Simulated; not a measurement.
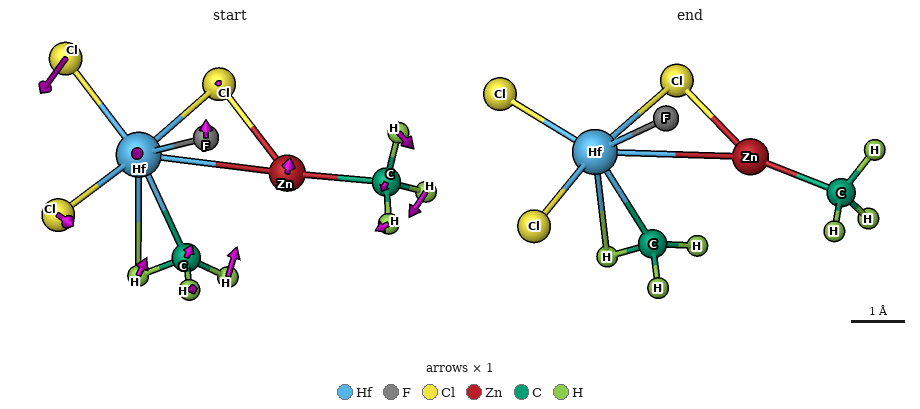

The structure of C₂H₆Cl₃FHfZn before (left) and after (right) a constrained relaxation, at one scale. The purple arrows give the displacements, at their true length.

The picture is a ball-and-stick view, seen at a tilt.

The reaction that was planned forms Hf1–C7, F2–Zn6 and breaks Hf1–F2, Zn6–C7 (atoms numbered from 1 in input order).

Computed with RKS PBE0-D4/def2-SVP. (held fixed: the distance between atoms 1 (Hf) and 7 (C), the distance between atoms 2 (F) and 6 (Zn), the distance between atoms 1 (Hf) and 2 (F), the distance between atoms 6 (Zn) and 7 (C), counting from 1; force threshold 0.04 eV/Å; at most 150 steps)

### Summarise the run.

The atom that moves furthest after the best rigid fit is a Cl atom (1.18 Å). Largest moves by element: Cl 1.18 Å, H 0.62 Å, F 0.39 Å, Zn 0.36 Å, Hf 0.31 Å, C 0.30 Å. Some distances before and after: H–Zn 2.475 → 2.260 Å, Cl–Hf 2.490 → 2.655 Å, Hf–Zn 2.889 → 3.021 Å, C–Zn 2.043 → 1.938 Å. Among the angles between lasting bonds that change: Cl–Hf–C 158.3° → 121.7°, F–Hf–Cl 104.7° → 131.7°, Cl–Zn–C 136.6° → 154.8°. After 11 accepted moves (12 points after the start) the energy has fallen by 79.4 kJ/mol. Largest force component left free by the constraints: 1.6 eV/Å at the start, 0.022 eV/Å at the end. The line search rejected the trial step at point 9 of the run, counted from 0.

Run time: the PBE0-D4/def2-SVP run behind this (14 atoms in its input) took 42 s of wall time on one NVIDIA H100 GPU, with 4 threads of AMD EPYC 7R13. The command was `dft run in.yaml --threads 4 --pin off --events-out ev --progress --plain --max-ram 41984MiB --backend cuda --devices 0, --max-vram 37GiB`. The host and GPU were shared with other jobs. The program was a development build.
